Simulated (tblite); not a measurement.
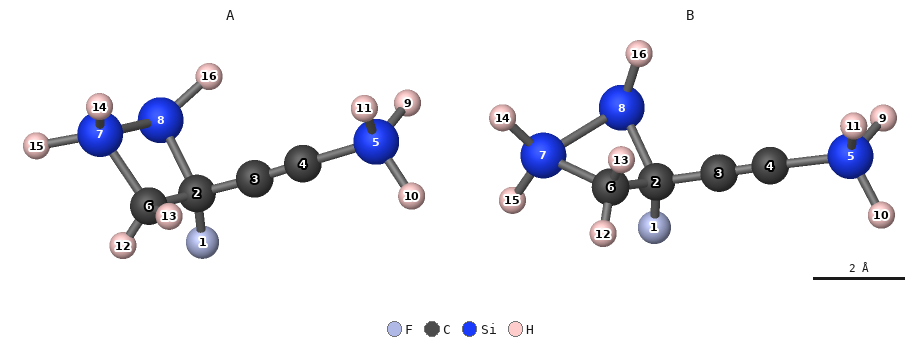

Two geometries of C$_{4}$H$_{8}$FSi$_{3}$ (multiplicity 2), drawn at one scale. One is the start of a relaxation, the other its converged end. Style: ball-and-stick. Shown face on.

These are results of GFN2-xTB geometry optimisation, gas phase (tblite 0.8.0), not measurements. 

Q: Which one is relaxed?

A: Structure A is the relaxed one. The largest moves after the best rigid fit, 1.70 Å, are those of H14 and H15. Largest moves by element: H 1.70 Å, Si 0.84 Å, C 0.55 Å, F 0.43 Å. Among the contacts that change: Si7–Si8 2.253 → 2.313 Å, F1–C2 1.356 → 1.401 Å, C2–C6 1.576 → 1.537 Å, C2–C3 1.464 → 1.432 Å. Among the angles between lasting bonds that change: Si7–Si8–H16 110.5° → 132.2°, Si8–Si7–H14 116.3° → 133.1°, H14–Si7–H15 114.8° → 105.2°. After 173 geometry steps the energy has fallen by 13.0 kcal/mol. The run took 1.6 s on 1 thread of Arm Neoverse V1, on a shared host.
